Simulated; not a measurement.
# interstitial Na in Ti: molecular dynamics

The plan is to see whether the interstitial stays in its void or moves on. The start is relaxed first. Runs: 300 steps of 2 fs under a Nosé-Hoover thermostat at 1500 K; 300 steps of 2 fs at constant energy, with velocities drawn for 2100 K. The host cell (hcp) has 12 atoms; the extra atom is the last.

Program: an electronic-structure code. Level of theory: DFT PBEsol, plane waves, PAW, scalar-relativistic, no spin polarisation. These are calculated values, not measurements.

**1. The system as given**

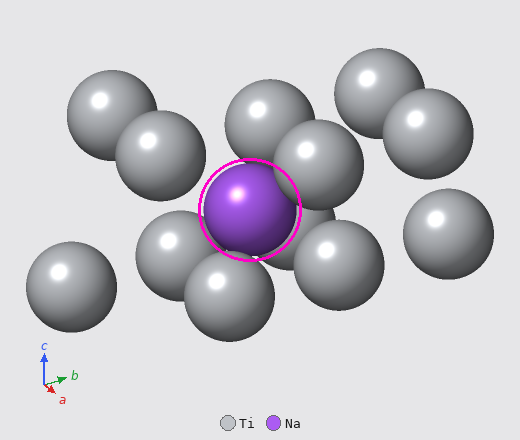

The starting structure, seen slightly off an axis (titanium light grey, sodium purple). Each atom of the cell is drawn once, at one copy chosen for all pictures, so bonds across the cell's faces may be missing. Ringed: Na13.

Structure file:

```
CELL_PARAMETERS angstrom
5.90000 0.00000 0.00000
-4.42500 7.66432 0.00000
0.00000 0.00000 4.68460
ATOMIC_POSITIONS crystal
Ti 0.00000 0.00000 0.00000
Ti 0.16667 0.22222 0.50000
Ti 0.00000 0.33333 0.00000
Ti 0.16667 0.55556 0.50000
Ti 0.00000 0.66667 0.00000
Ti 0.16667 0.88889 0.50000
Ti 0.50000 0.00000 0.00000
Ti 0.66667 0.22222 0.50000
Ti 0.50000 0.33333 0.00000
Ti 0.66667 0.55556 0.50000
Ti 0.50000 0.66667 0.00000
Ti 0.66667 0.88889 0.50000
Na 0.32553 0.11429 0.24938
```

**2. Relaxing the start**

File input.yaml:

```yaml
accuracy: low
crystal:
  lattice:
    - [5.9, 0.0, 0.0]
    - [-4.425, 7.664325, 0.0]
    - [0.0, 0.0, 4.6846]
  atoms:
    - { symbol: Ti, position: [0.0, 0.0, 0.0] }
    - { symbol: Ti, position: [0.1666667, 0.2222222, 0.5] }
    - { symbol: Ti, position: [0.0, 0.3333333, 0.0] }
    - { symbol: Ti, position: [0.1666667, 0.5555556, 0.5] }
    - { symbol: Ti, position: [0.0, 0.6666667, 0.0] }
    - { symbol: Ti, position: [0.1666667, 0.8888889, 0.5] }
    - { symbol: Ti, position: [0.5, 0.0, 0.0] }
    - { symbol: Ti, position: [0.6666667, 0.2222222, 0.5] }
    - { symbol: Ti, position: [0.5, 0.3333333, 0.0] }
    - { symbol: Ti, position: [0.6666667, 0.5555556, 0.5] }
    - { symbol: Ti, position: [0.5, 0.6666667, 0.0] }
    - { symbol: Ti, position: [0.6666667, 0.8888889, 0.5] }
    - { symbol: Na, position: [0.3255275, 0.1142854, 0.2493807] }
basis:
  ecutwfc: 420.0
kpoints:
  mp_grid: { grid: [2, 2, 2] }
hamiltonian:
  xc: pbesol
scf:
  occupations: { method: fermi_dirac, width: 0.1 }
  lower_state_search: "off"
relax:
  f_tol: 0.08
  max_steps: 25
  adjacent_minimum: "off"
```

On the command line:

```bash
dft run input.yaml --threads 1 --pin off --max-ram 3072MiB --backend cpu --events-out ev --progress --plain --runs-dir out
```

The log of the run, cut to the lines that bear on the results:

```text
Warning: RAYON_NUM_THREADS=1 ignored (pool sized by the plan → 1); use --threads N
[...]
Pseudopotentials: kind: paw
Pseudopotential: Ti, paw, valence charge 12, recommended cutoff 420 eV (normal), Ti.paw
Pseudopotential: Na, paw, valence charge 9, recommended cutoff 420 eV (normal), Na.paw
Functional definition: PBEsol
[...]
Crystal: 13 atoms, lattice volume = 211.835 Å³
Basis set: ecut = 420 eV, 4161 PW (Γ), exchange–correlation on 80×120×64 points (8 copies of the dense FFT grid, shifted against one another)
Bands: 92, of which v1, the nominal top of the filled ones, is band 77 counted from 1 (76 counted from 0)
Symmetry: 1 space group operations
Space group: P1 (ITA 1), of the structure as read, at distance tolerance 6.0e-5 Å
k-points: 8
[...]
SCF iter   1: F=—  HF=-31151.961656 eV  |F-HF|=—  |Δ(HF+E_count)|=         —  Δρ=1.75e-2  dr2=2.06e0  ethr=1.77e-3  ⟨swp⟩=7.9  Hψ=3301  notcnv=0
[...]
relax step   1: F+E_penalty+E_count = -31151.75106407 eV  Δ(F+E_penalty+E_count) = +0.000e0 eV  max|allowed force component| = 4.344e0 eV/Å  Δτ_max = 0.0000 Å  (6 SCF iters, dr2 threshold 1.00e-4 eV, accepted)
[...]
relax step   4: F+E_penalty+E_count = -31158.09541061 eV  Δ(F+E_penalty+E_count) = -3.046e-1 eV  max|allowed force component| = 8.983e-1 eV/Å  Δτ_max = 0.2000 Å  (6 SCF iters, dr2 threshold 9.14e-5 eV, accepted)
[...]
relax step   5: F+E_penalty+E_count = -31158.24256641 eV  Δ(F+E_penalty+E_count) = -1.472e-1 eV  max|allowed force component| = 1.790e-1 eV/Å  Δτ_max = 0.0957 Å  (6 SCF iters, dr2 threshold 1.00e-4 eV, accepted)
```

**3. More of the same log: start relaxed**

Output, continued:

```text
iter 1 solved again at ethr=9.27e-4 eV; its pass at ethr=3.10e-3 eV (dr2=1.42e0 eV) is discarded
SCF iter   1: F=—  HF=-31158.383532 eV  |F-HF|=—  |Δ(HF+E_count)|=         —  Δρ=1.73e-2  dr2=1.41e0  ethr=9.27e-4  ⟨swp⟩=1.0  Hψ=2771  notcnv=0
preconditioner: auto → Kerker (q_TF=auto, 2.584 Å⁻¹)  [metal: Δε(μ)=0.046 eV  Ē_g=2.510 eV  σ=0.100 eV  W_gap=0.12  n_scr=64 (ndim 8)  ℏωp=17.9 eV  f_vac=0.000  D(μ)=15.80/eV (n_scr^D=190)]
SCF iter   2: F=—  HF=-31158.283920 eV  |F-HF|=—  |Δ(HF+E_count)|=   9.96e-2  Δρ=7.49e-3  dr2=2.48e-1  ethr=9.24e-4  ⟨swp⟩=2.1  Hψ=796  notcnv=0
SCF iter   3: F=—  HF=-31158.257422 eV  |F-HF|=—  |Δ(HF+E_count)|=   2.65e-2  Δρ=1.60e-3  dr2=6.55e-3  ethr=1.62e-4  ⟨swp⟩=1.9  Hψ=803  notcnv=0
SCF iter   4: F=—  HF=-31158.256507 eV  |F-HF|=—  |Δ(HF+E_count)|=   9.16e-4  Δρ=3.60e-4  dr2=4.16e-4  ethr=4.28e-6  ⟨swp⟩=2.0  Hψ=963  notcnv=0
SCF iter   5: F=—  HF=-31158.256469 eV  |F-HF|=—  |Δ(HF+E_count)|=   3.81e-5  Δρ=9.38e-5  dr2=2.48e-5  ethr=2.72e-7  ⟨swp⟩=2.0  Hψ=947  notcnv=0
SCF iter   6: F=—  HF=-31158.256437 eV  |F-HF|=—  |Δ(HF+E_count)|=   3.20e-5  Δρ=2.66e-5  dr2=2.47e-6  ethr=1.62e-8  ⟨swp⟩=2.0  Hψ=916  notcnv=0
SCF iter   7: F=—  HF=-31158.256436 eV  |F-HF|=—  |Δ(HF+E_count)|=   3.62e-7  Δρ=7.83e-6  dr2=2.68e-7  ethr=1.61e-9  ⟨swp⟩=2.0  Hψ=913  notcnv=0
SCF iter   8: F=-31158.256436 eV  HF=-31158.256436 eV  |F-HF|=1.92e-8  |Δ(HF+E_count)|=   3.94e-8  Δρ=2.65e-6  dr2=2.46e-8  ethr=6.54e-11  ⟨swp⟩=4.0  Hψ=2128  notcnv=0
SCF 6 converged in 8 iterations: F = -31158.256436 eV  dr2 = 2.46e-8
relax step   6: F+E_penalty+E_count = -31158.25643616 eV  Δ(F+E_penalty+E_count) = -1.387e-2 eV  max|allowed force component| = 3.756e-1 eV/Å  Δτ_max = 0.1600 Å  (8 SCF iters, accepted)
SCF iter   1: F=—  HF=-31158.326412 eV  |F-HF|=—  |Δ(HF+E_count)|=         —  Δρ=7.60e-3  dr2=3.94e-1  ethr=1.23e-3  ⟨swp⟩=4.2  Hψ=1433  notcnv=0
preconditioner: auto → Kerker (q_TF=auto, 2.584 Å⁻¹)  [metal: Δε(μ)=0.025 eV  Ē_g=2.507 eV  σ=0.100 eV  W_gap=0.06  n_scr=64 (ndim 8)  ℏωp=17.9 eV  f_vac=0.000  D(μ)=16.42/eV (n_scr^D=192)]
SCF iter   2: F=—  HF=-31158.302348 eV  |F-HF|=—  |Δ(HF+E_count)|=   2.41e-2  Δρ=3.11e-3  dr2=7.61e-2  ethr=2.58e-4  ⟨swp⟩=1.0  Hψ=848  notcnv=0
SCF iter   3: F=—  HF=-31158.295135 eV  |F-HF|=—  |Δ(HF+E_count)|=   7.21e-3  Δρ=7.27e-4  dr2=1.98e-3  ethr=4.98e-5  ⟨swp⟩=1.8  Hψ=790  notcnv=0
SCF iter   4: F=—  HF=-31158.294778 eV  |F-HF|=—  |Δ(HF+E_count)|=   3.57e-4  Δρ=1.78e-4  dr2=1.06e-4  ethr=1.30e-6  ⟨swp⟩=2.0  Hψ=961  notcnv=0
iter 5 did not close the SCF: its close was put off for the readings that it lacked (scf_convergence_deferred on its scf_iter line)
SCF iter   5: F=-31158.294752 eV  HF=-31158.294757 eV  |F-HF|=4.84e-6  |Δ(HF+E_count)|=   2.10e-5  Δρ=5.08e-5  dr2=7.97e-6  ethr=6.93e-8  ⟨swp⟩=2.0  Hψ=980  notcnv=0
SCF iter   6: F=-31158.294755 eV  HF=-31158.294756 eV  |F-HF|=3.48e-7  |Δ(HF+E_count)|=   1.34e-6  Δρ=1.47e-5  dr2=5.61e-7  ethr=5.21e-9  ⟨swp⟩=2.0  Hψ=2288  notcnv=0
SCF 7 converged in 6 iterations: F = -31158.294755 eV  dr2 = 5.61e-7
relax step   7: F+E_penalty+E_count = -31158.29475544 eV  Δ(F+E_penalty+E_count) = -3.832e-2 eV  max|allowed force component| = 9.190e-2 eV/Å  Δτ_max = 0.0856 Å  (6 SCF iters, dr2 threshold 8.82e-6 eV, accepted)
SCF iter   1: F=—  HF=-31158.303149 eV  |F-HF|=—  |Δ(HF+E_count)|=         —  Δρ=4.68e-3  dr2=1.09e-1  ethr=1.19e-3  ⟨swp⟩=4.0  Hψ=1351  notcnv=0
preconditioner: auto → Kerker (q_TF=auto, 2.584 Å⁻¹)  [metal: Δε(μ)=0.014 eV  Ē_g=2.506 eV  σ=0.100 eV  W_gap=0.03  n_scr=64 (ndim 8)  ℏωp=17.9 eV  f_vac=0.000  D(μ)=16.07/eV (n_scr^D=192)]
SCF iter   2: F=—  HF=-31158.295308 eV  |F-HF|=—  |Δ(HF+E_count)|=   7.84e-3  Δρ=1.89e-3  dr2=1.75e-2  ethr=7.16e-5  ⟨swp⟩=1.0  Hψ=848  notcnv=0
SCF iter   3: F=—  HF=-31158.293330 eV  |F-HF|=—  |Δ(HF+E_count)|=   1.98e-3  Δρ=4.73e-4  dr2=8.17e-4  ethr=1.14e-5  ⟨swp⟩=2.0  Hψ=848  notcnv=0
SCF iter   4: F=—  HF=-31158.293196 eV  |F-HF|=—  |Δ(HF+E_count)|=   1.34e-4  Δρ=9.90e-5  dr2=3.32e-5  ethr=5.34e-7  ⟨swp⟩=2.0  Hψ=942  notcnv=0
SCF iter   5: F=—  HF=-31158.293157 eV  |F-HF|=—  |Δ(HF+E_count)|=   3.96e-5  Δρ=2.89e-5  dr2=3.40e-6  ethr=2.17e-8  ⟨swp⟩=2.0  Hψ=968  notcnv=0
SCF iter   6: F=—  HF=-31158.293156 eV  |F-HF|=—  |Δ(HF+E_count)|=   7.86e-7  Δρ=1.07e-5  dr2=4.49e-7  ethr=2.22e-9  ⟨swp⟩=2.0  Hψ=937  notcnv=0
SCF iter   7: F=-31158.293156 eV  HF=-31158.293156 eV  |F-HF|=5.87e-8  |Δ(HF+E_count)|=   1.29e-7  Δρ=4.25e-6  dr2=7.17e-8  ethr=6.54e-11  ⟨swp⟩=4.0  Hψ=2226  notcnv=0
SCF 8 converged in 7 iterations: F = -31158.293156 eV  dr2 = 7.17e-8
relax step   8: F+E_penalty+E_count = -31158.29315562 eV  Δ(F+E_penalty+E_count) = +1.600e-3 eV  max|allowed force component| = 1.256e-1 eV/Å  Δτ_max = 0.0402 Å  (7 SCF iters, rejected (line search))
SCF iter   1: F=—  HF=-31158.306477 eV  |F-HF|=—  |Δ(HF+E_count)|=         —  Δρ=3.86e-3  dr2=8.49e-2  ethr=3.99e-4  ⟨swp⟩=3.5  Hψ=1318  notcnv=0
preconditioner: auto → Kerker (q_TF=auto, 2.584 Å⁻¹)  [metal: Δε(μ)=0.010 eV  Ē_g=2.508 eV  σ=0.100 eV  W_gap=0.02  n_scr=64 (ndim 8)  ℏωp=17.9 eV  f_vac=0.000  D(μ)=16.22/eV (n_scr^D=192)]
SCF iter   2: F=—  HF=-31158.300817 eV  |F-HF|=—  |Δ(HF+E_count)|=   5.66e-3  Δρ=1.57e-3  dr2=1.52e-2  ethr=5.55e-5  ⟨swp⟩=1.1  Hψ=849  notcnv=0
SCF iter   3: F=—  HF=-31158.299295 eV  |F-HF|=—  |Δ(HF+E_count)|=   1.52e-3  Δρ=3.58e-4  dr2=4.40e-4  ethr=9.91e-6  ⟨swp⟩=2.0  Hψ=815  notcnv=0
SCF iter   4: F=—  HF=-31158.299225 eV  |F-HF|=—  |Δ(HF+E_count)|=   7.00e-5  Δρ=8.80e-5  dr2=2.78e-5  ethr=2.87e-7  ⟨swp⟩=2.0  Hψ=955  notcnv=0
SCF iter   5: F=—  HF=-31158.299209 eV  |F-HF|=—  |Δ(HF+E_count)|=   1.63e-5  Δρ=2.68e-5  dr2=2.43e-6  ethr=1.81e-8  ⟨swp⟩=2.0  Hψ=971  notcnv=0
SCF iter   6: F=—  HF=-31158.299209 eV  |F-HF|=—  |Δ(HF+E_count)|=   4.20e-7  Δρ=8.13e-6  dr2=2.47e-7  ethr=1.59e-9  ⟨swp⟩=2.0  Hψ=937  notcnv=0
SCF iter   7: F=-31158.299208 eV  HF=-31158.299208 eV  |F-HF|=3.61e-8  |Δ(HF+E_count)|=   6.29e-8  Δρ=3.25e-6  dr2=4.48e-8  ethr=6.54e-11  ⟨swp⟩=4.0  Hψ=2201  notcnv=0
SCF 9 converged in 7 iterations: F = -31158.299208 eV  dr2 = 4.48e-8
relax step   9: F+E_penalty+E_count = -31158.29920842 eV  Δ(F+E_penalty+E_count) = -4.453e-3 eV  max|allowed force component| = 3.700e-2 eV/Å  Δτ_max = 0.0196 Å  (7 SCF iters, accepted)
SCF converged after 7 iterations
Free energy (F): -31158.299208 eV
Harris-Foulkes:  -31158.299208 eV  (|F-HF|=3.61e-8)
Internal energy: -31157.774529 eV  (E = F + TS)
E sigma→0 (E₀):  -31158.036869 eV
Entropy (-TS):   -0.524680 eV (-40.360 meV/atom)
Fermi energy:    13.452173 eV
--- Per-component energies (eV) ---
  E_band       = -1957.347974
  E_kinetic    = 3416.118235
  E_local      = -10871.235072  (includes V_loc(G=0)·N_el)
  E_nonlocal   = 238.995695
  E_hartree    = 4435.790829
  E_xc         = -1205.520497
  E_vxc        = -1516.818970  (∫ρ·V_xc dr)
  E_paw        = -12530.280522  (= ΣΔE_a)
  E_vpaw       = -2095.987078  (= ΣTr[D̂ρ^β])
  E_aug_tail   = 0.001351  (compensation charges beyond the density's cutoff)
  E_ewald      = -14643.371854
  E_core_change = 1.727306  (= ΣΔE_core)
  E_smearing   = -0.524680  (= −TS)
  E_closure    = -0.000000  (closes the sum)
  Σ components = -31158.299208   (vs F -31158.299208, Δ=0.00e0)
--- Forces (eV/Å), atoms counted from 1 ---
  atom   1  Ti    -0.02957979    -0.00808965     0.00640980
  atom   2  Ti     0.03441637    -0.01703860     0.00230712
  atom   3  Ti    -0.01073844    -0.02679744    -0.01228140
  atom   4  Ti    -0.01441920    -0.03700283     0.00475179
  atom   5  Ti     0.00438802     0.02103575     0.01868615
  atom   6  Ti     0.01091087     0.00404006    -0.00577106
  atom   7  Ti    -0.02962029     0.00900228    -0.00723915
  atom   8  Ti     0.02336659     0.01556166    -0.00135775
  atom   9  Ti    -0.00851235    -0.00789211    -0.00752671
  atom  10  Ti    -0.00686360    -0.01932697    -0.01334716
  atom  11  Ti     0.01323768     0.03085463    -0.00302510
  atom  12  Ti     0.01374793     0.02973207     0.00924449
  atom  13  Na    -0.00032800     0.00592101     0.00915640
  max |Σ_I F_I| component: 7.43e-6 eV/Å
--- Relaxed structure (9 steps of the walk, 8 accepted, 0 SCFs on fresh bases) ---
  F+E_penalty+E_count = -31158.29920842 eV   max|allowed force component| = 3.700e-2 eV/Å
  atoms:
    - { symbol: Ti, position: [-0.05401389671701956, -0.02670447326916104, -0.07947229777304395] }
    - { symbol: Ti, position: [0.1459802395977962, 0.24617966148414963, 0.5831604183993164] }
    - { symbol: Ti, position: [0.010149076494976594, 0.33216329831240776, 0.08393194921859372] }
    - { symbol: Ti, position: [0.1462862416505925, 0.5505298151039555, 0.5649739841439111] }
    - { symbol: Ti, position: [0.029308477069550254, 0.6730335959325251, 0.057386910689684774] }
    - { symbol: Ti, position: [0.11262014242716822, 0.8374782136635776, 0.5582767399938897] }
    - { symbol: Ti, position: [0.5205512415659739, -0.022864233014090168, -0.08178457731999125] }
    - { symbol: Ti, position: [0.7183714185913002, 0.24794529955934091, 0.5785621280587305] }
    - { symbol: Ti, position: [0.5550759144650259, 0.3859497721477129, -0.058163240144304386] }
    - { symbol: Ti, position: [0.6370495810348098, 0.5505250793921295, 0.4428061317695588] }
    - { symbol: Ti, position: [0.5176731703867721, 0.6715626463543343, -0.06518696130254377] }
    - { symbol: Ti, position: [0.654817452597879, 0.8902752111578022, 0.41606494569681207] }
    - { symbol: Na, position: [0.331658640835175, 0.11154491317531656, 0.24882456856938676] }
```

It took 18 s on 1 thread of AMD EPYC 9R45 (Zen 5), shared host; peak memory 0.59 GiB.

Step by step:

| step | energy from step 1 (eV/cell) | largest force component (eV/Å) |
| --- | --- | --- |
| 1 | 0.0000 | 4.3439 |
| 2 | -4.1111 | 1.9161 |
| 3 | -6.0398 | 0.7611 |
| 4 | -6.3443 | 0.8983 |
| 5 | -6.4915 | 0.1790 |
| 6 | -6.5054 | 0.3756 |
| 7 | -6.5437 | 0.0919 |
| 8x | -6.5421 | 0.1256 |
| 9 | -6.5481 | 0.0370 |

Step 1 is the start. 1 step was tried and not accepted (marked x).

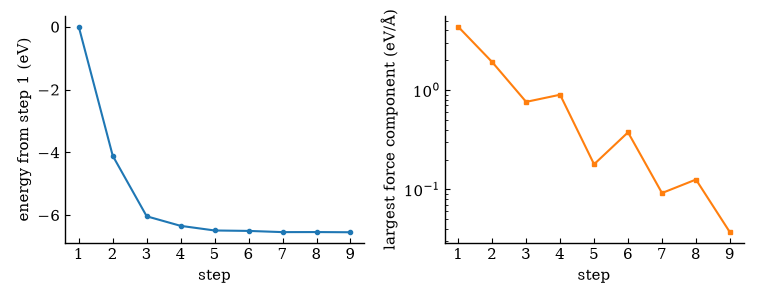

How energy and force went from step to step.

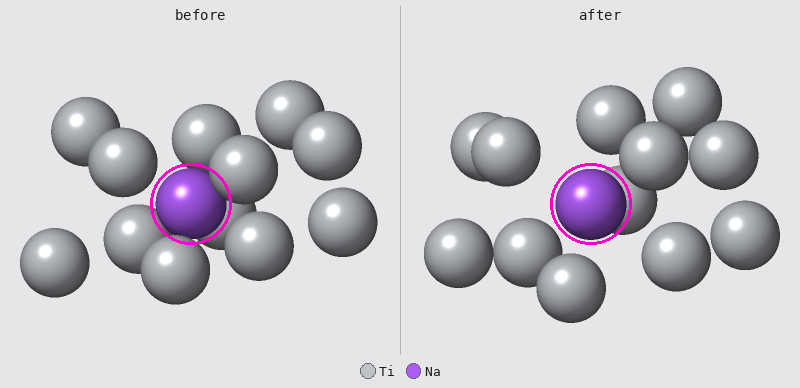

Before and after, at one scale. Each atom of the cell is drawn once, at one copy chosen for all pictures, so bonds across the cell's faces may be missing.

The largest move, 0.50 Å, is shared by several atoms, Ti9 among them.

**4. Run 1**

300 steps of 2 fs under a Nosé-Hoover thermostat at 1500 K, from the relaxed start.

File input.yaml:

```yaml
accuracy: low
crystal:
  lattice:
    - [5.9, 0.0, 0.0]
    - [-4.425, 7.664325, 0.0]
    - [0.0, 0.0, 4.6846]
  atoms:
    - { symbol: Ti, position: [-0.0540139, -0.02670447, -0.0794723] }
    - { symbol: Ti, position: [0.14598024, 0.24617966, 0.58316042] }
    - { symbol: Ti, position: [0.01014908, 0.3321633, 0.08393195] }
    - { symbol: Ti, position: [0.14628624, 0.55052982, 0.56497398] }
    - { symbol: Ti, position: [0.02930848, 0.6730336, 0.05738691] }
    - { symbol: Ti, position: [0.11262014, 0.83747821, 0.55827674] }
    - { symbol: Ti, position: [0.52055124, -0.02286423, -0.08178458] }
    - { symbol: Ti, position: [0.71837142, 0.2479453, 0.57856213] }
    - { symbol: Ti, position: [0.55507591, 0.38594977, -0.05816324] }
    - { symbol: Ti, position: [0.63704958, 0.55052508, 0.44280613] }
    - { symbol: Ti, position: [0.51767317, 0.67156265, -0.06518696] }
    - { symbol: Ti, position: [0.65481745, 0.89027521, 0.41606495] }
    - { symbol: Na, position: [0.33165864, 0.11154491, 0.24882457] }
basis:
  ecutwfc: 420.0
kpoints:
  mp_grid: { grid: [2, 2, 2] }
hamiltonian:
  xc: pbesol
scf:
  occupations: { method: fermi_dirac, width: 0.1 }
  lower_state_search: "off"
md:
  timestep: 2
  n_steps: 300
  ensemble: nvt_nose_hoover
  temperature: 1500.0
  initial_velocities: maxwell_boltzmann
  seed: 435052
  nose_hoover: { tau: 200.0, chain_length: 5 }
```

On the command line:

```bash
dft run input.yaml --threads 1 --pin off --max-ram 3072MiB --backend cpu --events-out ev --progress --plain --runs-dir out
```

The log of the run, cut to the lines that bear on the results:

```text
Warning: md: disabling space-group detection — thermal motion breaks the input geometry's symmetry, so no spatial operation reduces the k-mesh or symmetrises the density; time reversal is kept, so that k and −k are solved as one point where they differ and the mesh holds both, and exact [...]
Warning: RAYON_NUM_THREADS=1 ignored (pool sized by the plan → 1); use --threads N
[...]
Pseudopotentials: kind: paw
Pseudopotential: Ti, paw, valence charge 12, recommended cutoff 420 eV (normal), Ti.paw
Pseudopotential: Na, paw, valence charge 9, recommended cutoff 420 eV (normal), Na.paw
[...]
md step    18: t =    36.00 fs  T =   244.5 K  F+E_penalty+E_count = -31156.34213504 eV  E_kin = 0.379189 eV  conserved = -31155.96889159 eV  (3 SCF iters)
[...]
md step    27: t =    54.00 fs  T =   565.4 K  F+E_penalty+E_count = -31156.82931055 eV  E_kin = 0.877021 eV  conserved = -31155.97004100 eV  (3 SCF iters)
[...]
md step    36: t =    72.00 fs  T =  1010.4 K  F+E_penalty+E_count = -31157.48033176 eV  E_kin = 1.567272 eV  conserved = -31155.97112214 eV  (3 SCF iters)
md step    37: t =    74.00 fs  T =  1023.8 K  F+E_penalty+E_count = -31157.49500656 eV  E_kin = 1.588073 eV  conserved = -31155.97116169 eV  (3 SCF iters)
```

**5. The output, continued: dynamics from the start**

The log, continued, cut to the lines that bear on the results:

```text
md step    38: t =    76.00 fs  T =  1026.9 K  F+E_penalty+E_count = -31157.49340130 eV  E_kin = 1.592797 eV  conserved = -31155.97116176 eV  (3 SCF iters)
[...]
md step    58: t =   116.00 fs  T =   700.5 K  F+E_penalty+E_count = -31156.87127627 eV  E_kin = 1.086567 eV  conserved = -31155.96987883 eV  (4 SCF iters)
[...]
  atom   4  Ti     0.01981314    -1.02019418    -0.55692666
  atom   5  Ti    -1.65968523    -0.34903531     0.24023763
  atom   6  Ti     0.48558832    -0.11234748    -0.22609065
  atom   7  Ti    -0.39367429     2.08662270    -0.23673881
  atom   8  Ti     0.29945974     0.86390409     0.43668237
[...]
--- MD trajectory: 300 steps, t = 0.0 → 600.0 fs ---
  final state: T = 1464.7 K   F+E_penalty+E_count = -31155.99712346 eV   E_kin = 2.271903 eV
  conserved energy: peak-to-peak 4.737e-3 eV (3.644e-4 eV/atom) over 600.0 fs
```

Wall time 7.9 min (1 thread of AMD EPYC 9R45 (Zen 5), shared host); peak memory 0.76 GiB.

(Part 1 of 3 ends here.)
